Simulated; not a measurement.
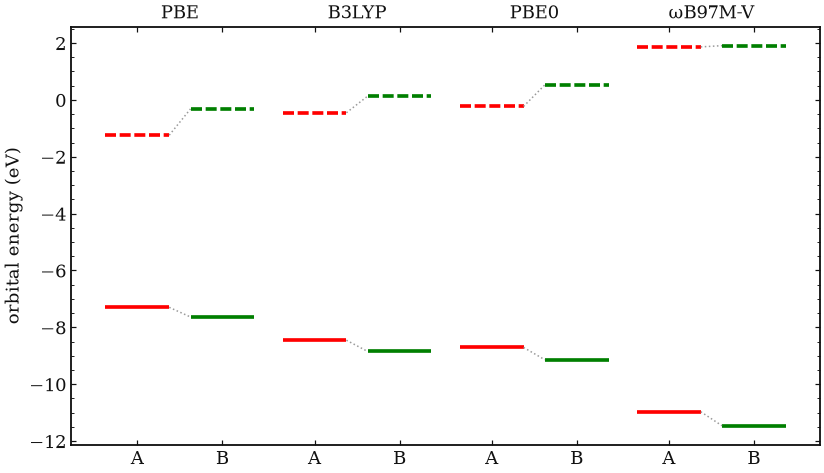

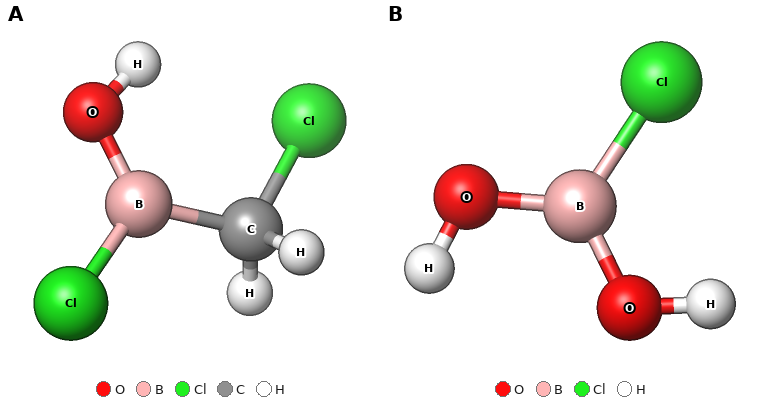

One change: A, CH₃BCl₂O (SMILES OB(Cl)CCl), becomes B, BH₂O₂Cl (SMILES OB(O)Cl). CH₂Cl (bound through C) on B is replaced by OH. HOMO (solid) and LUMO (dashed) computed in def2-TZVPP at PBE0-D4/def2-TZVP geometries, both minima by their frequencies, gas phase. Empty levels above zero depend strongly on the basis.

**What does the change do to HOMO and LUMO?**

PBE: the HOMO falls by 0.34 eV, the LUMO rises by 0.92 eV, and the separation goes from 6.06 to 7.32 eV. B3LYP: the HOMO falls by 0.40 eV, the LUMO rises by 0.59 eV, and the separation goes from 8.00 to 8.98 eV. PBE0: the HOMO falls by 0.43 eV, the LUMO rises by 0.76 eV, and the separation goes from 8.48 to 9.67 eV. ωB97M-V: the HOMO falls by 0.49 eV, the LUMO rises by 0.04 eV, and the separation goes from 12.83 to 13.37 eV.

**Do the functionals agree on the effect?**

They agree on the direction for both levels; the HOMO shift lies between −0.49 and −0.34 eV and the LUMO shift between 0.04 and 0.92 eV, while the separations themselves differ by up to 6.8 eV between functionals.

Caveats: one conformer of each flexible molecule.
